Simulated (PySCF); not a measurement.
The calculation's input:

```
{"job": {"kind": "nmr", "xc": "PBE0", "basis": "pcSseg-1"}, "charge": 0, "multiplicity": 1}
C      2.126110    -1.096982     0.781485
Si     0.661355     0.005969     1.255271
C     -0.488845     0.382743    -0.236500
C      0.264279     0.960658    -1.434273
C     -1.604027     1.348513     0.167496
C     -1.115654    -0.906890    -0.626670
N     -0.862378    -1.916231     0.073739
H      2.687949    -0.683502    -0.050355
H      1.797966    -2.092212     0.505430
H      2.805747    -1.188903     1.621613
H     -0.114918    -0.530115     2.370728
H      1.202337     1.321040     1.661939
H      0.740211     1.899013    -1.157681
H     -0.413414     1.153984    -2.267217
H      1.033463     0.270582    -1.773935
H     -2.163975     0.952541     1.011394
H     -1.178411     2.305567     0.458920
H     -2.296183     1.516696    -0.658759
H     -1.776324    -0.902359    -1.506802
H     -1.310437    -2.789434    -0.198857
```

Command:

```sh
OMP_NUM_THREADS=1 python probes_run.py task.json out
```

Geometry: GFN2-xTB.

Computed with PBE0/pcSseg-1, SCF density, gas phase, non-relativistic (PySCF 2.14.0).

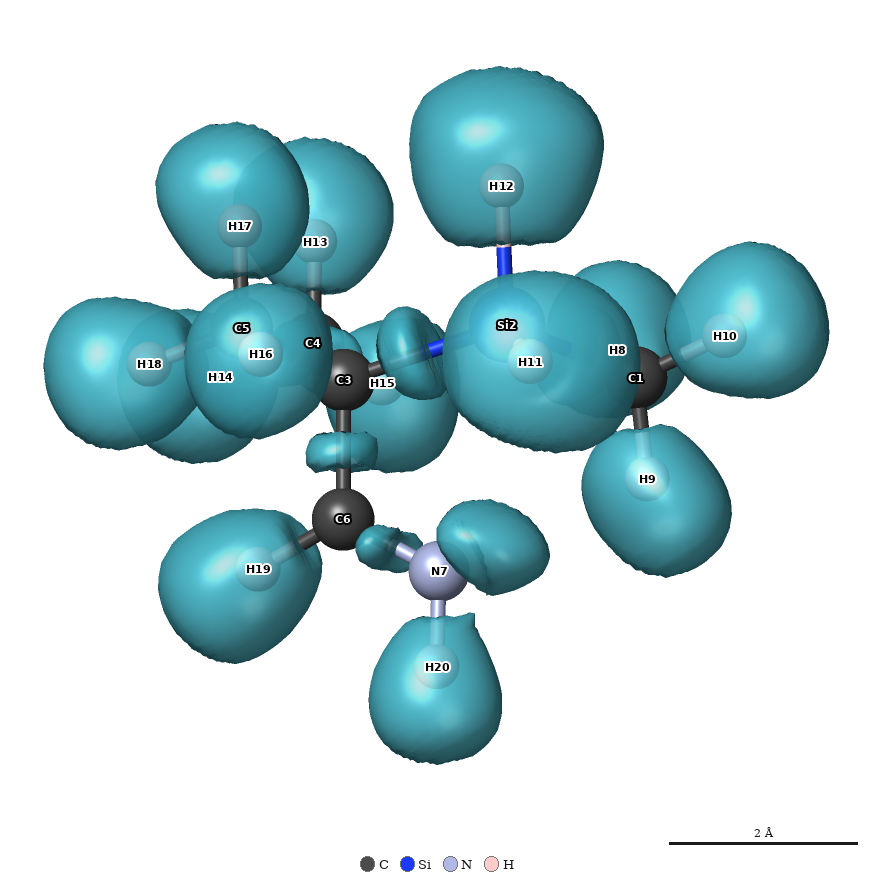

C₅H₁₃NSi (SMILES [H]/N=C/C(C)(C)[SiH2]C). Isosurface of the ELF at 0.85 (cyan), seen at a tilt. Core shells and regions of very low density are left out.

Identify the bonds, lone pairs and shells in this picture.

Answer. At this value the surface marks out three regions between bonded C–C atoms (shared pairs), one region between bonded C–N atoms (shared pairs), two regions between bonded C–Si atoms (shared pairs), 13 regions around hydrogen nuclei and one lobe on N, pointing away from the bonds (lone pairs).

Values along some short contacts:
C–N (1.25 Å): the ELF peaks at about 0.90 between the atoms; a multiple bond. C–C (1.49 Å): the ELF peaks at about 0.95 between the atoms: a covalent bond.

The PBE0/pcSseg-1 NMR shielding run behind this (20 atoms in its input) took 44 s of wall time on one thread of Arm Neoverse V1, with a peak memory of 0.86 GiB. The host was shared, so the time is rough.
